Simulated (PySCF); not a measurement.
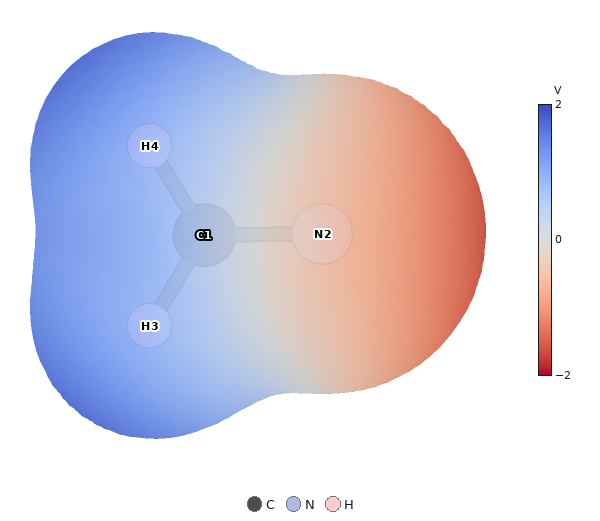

Figure. CH$_{2}$N (SMILES C=[N]) (doublet). The molecular electrostatic potential painted on the density surface at 0.002 e/bohr³, seen across its widest extent; red is negative and blue positive.

Geometry: PBE0-D3(BJ)/ma-def2-SVP.

The calculation used DFT single point, gas phase, functional wB97X (PySCF).

### Where is the surface potential most negative and most positive?

The most negative region (about −1.5 V) lies over N2, the most positive (about +1.6 V) over H3 and H4. N2 is a likely acceptor of a hydrogen bond.

The PySCF run behind this (4 atoms in its input) took 2.1 s on one thread of Arm Neoverse V1, with a peak memory of 0.32 GiB. The host was shared, so the time is rough.
